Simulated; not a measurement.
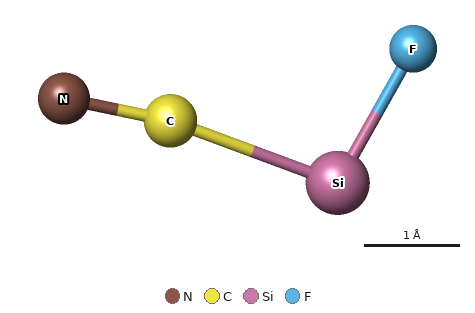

Fig. 1: The structure as given in the input (ball-and-stick view, seen at a tilt).

Single-point calculation of CFNSi

System: CFNSi.
Method: wB97M-V/def2-SVP, RKS.

The geometry was optimised with B3LYP/def2-SVP.

The input
```yaml
crystal:
  periodic: [false, false, false]
  atoms:
    - {symbol: "N", position_ang: [1.402623, -1.093129, 1.395274]}
    - {symbol: C, position_ang: [0.788813, -0.517649, 0.589843]}
    - {symbol: Si, position_ang: [-0.259871, 0.176010, -0.860482]}
    - {symbol: F, position_ang: [-0.226165, 1.743567, -0.408636]}
basis:
  gaussian: {orbitals: def2-SVP}
total_charge: 0
hamiltonian: {xc: {name: wB97M-V}}
```

Machine: 1 thread of Arm Neoverse V2, 24 GiB of memory available, shared host.

Launch command:
```bash
dft run in.yaml --threads 1 --pin off --max-ram 3480MiB --events-out events.jsonl --progress --plain --runs-dir runs
```

What the program printed
```
Functional definition: wB97M-V
  name "wB97M-V"
  parameter omega = 0.3/bohr
  parameter cx = 0.15
  parameter cx01 = 1.007
  parameter cx10 = 0.259
  parameter css00 = 0.443
  parameter css04 = -1.437
  parameter css10 = -4.535
  parameter css20 = -3.390
  parameter css43 = 4.278
  parameter cos00 = 1.000
  parameter cos10 = 1.358
  parameter cos20 = 2.924
  parameter cos21 = -8.812
  parameter cos60 = -1.390
  parameter cos61 = 9.142
  parameter b = 6.0
  parameter c = 0.01
  gx(w, u) = 1 - cx + cx01*u + cx10*w
  gss(w, u) = css00 + css04*u^4 + css10*w + css20*w^2 + css43*w^4*u^3
  gos(w, u) = cos00 + cos10*w + (cos20 + cos21*u)*w^2 + (cos60 + cos61*u)*w^6
  exchange = spin_sum(e_x_unif_sr(omega)*gx(b97_w, b97_u_x)) + cx*exact_x_sr(omega) + exact_x_lr(omega)
  correlation = spin_sum(e_c_pw_mod_same_spin*gss(b97_w, b97_u_same))
      + integral(e_c_pw_mod_opposite_spin*gos(b97_w_opposite, b97_u_opposite)) + vv10(b, c)
582 factors; integrals over basis functions are off by at most 5.8e-4 eV
154 factors; integrals over basis functions are off by at most 5.4e-6 eV
mean field evaluation 1: about -13108.5414 eV, gradient 4.3e1 eV
mean field evaluation 2: about -13106.5305 eV, gradient 5.8e1 eV
mean field evaluation 4: about -13112.7173 eV, gradient 2.6e0 eV
mean field evaluation 8: about -13112.7873 eV, gradient 1.0e-1 eV
mean field evaluation 16: about -13112.7874 eV, gradient 5.9e-5 eV
mean field -13112.78737272 eV, -481.8860477811 hartree, gradient 5.9e-5 eV, S^2 0.000000; 0 other end points of the search recorded, 0 dependent functions left out
reference -13112.78740149 eV, -481.8860488381 hartree; 18, 18 occupied and 42, 42 virtual orbitals, 582 factors
Total energy: -13112.78740149 eV, -481.8860488381 hartree
```

Results in brief

- outcome: converged
- total energy: −481.886049 hartree
- basis functions: 60
- SCF solution under orbital rotations: stable
- wall time: 4.5 s
- peak memory: 0.14 GiB
